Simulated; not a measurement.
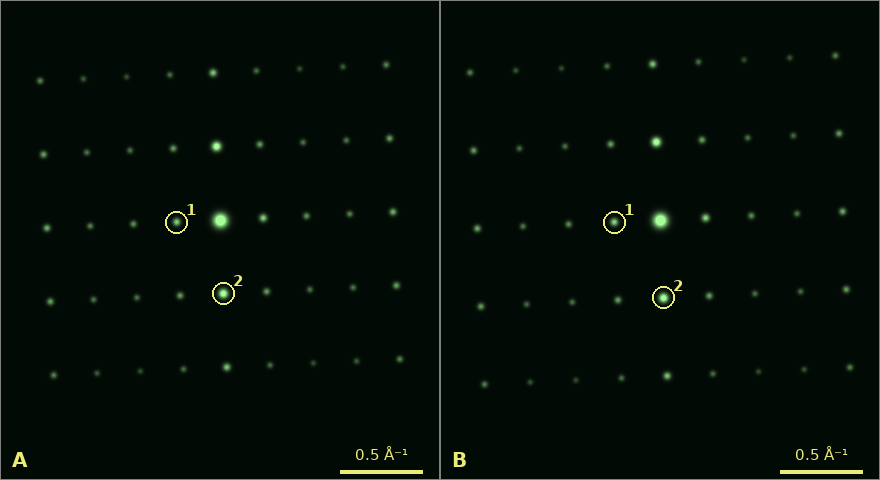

Kinematic electron diffraction patterns (120 kV, B = 0.5 Å², same scale) along [101] of the run's own cell, for the start and the end of one relaxation of LuTe2 with DFT PBE, scalar-relativistic, plane waves, PAW. k mesh 10×10×10. The start is a generated model structure, and the relaxation ends in the nearest stationary point of its symmetry, not necessarily the ground state. Spot 1 is 0 -1 0 and spot 2 is 1 0 -1 in both.

Start structure:

```
Lu Te
1.0
     2.21203    1.27712    6.68780
    -2.21203    1.27712    6.68780
     0.00000   -2.55423    6.68780
Lu Te
1 2
Direct
  0.00000 0.00000 0.00000
  0.25200 0.25200 0.25200
  0.74800 0.74800 0.74800
```

Which pattern belongs to the start structure, and which to the relaxed one?

A is the start: its cell gives d(1) = 3.763 Å, d(2) = 2.212 Å and an angle of 90.0°. B is the relaxed structure, with d(1) = 3.565 Å (-5.3 %), d(2) = 2.088 Å (-5.6 %) and 90.0°.

Summarise the relaxation behind the change.

The volume changed by -6.8 % to 35.20 Å³ an atom; with the mean shift removed, the atoms moved by up to 0.08 Å relative to the cell (Te most); the space group stayed R-3m (No. 166); the free energy fell by 20 meV an atom. Relaxed cell: a = 7.394 Å, b = 7.394 Å, c = 7.394 Å, α = 32.81°, β = 32.81°, γ = 32.81°.

Timing: the PBE cell relaxation behind this (3 atoms in its input) took 2.2 min (wall time) on 2 threads of Arm Neoverse V2, with a peak memory of 0.64 GiB. Command: `dft run input.yaml --threads 2 --pin off --max-ram 2662MiB --backend cpu --events-out ev --progress --plain --runs-dir out`. The host was shared, so the time is rough. The program was a development build.
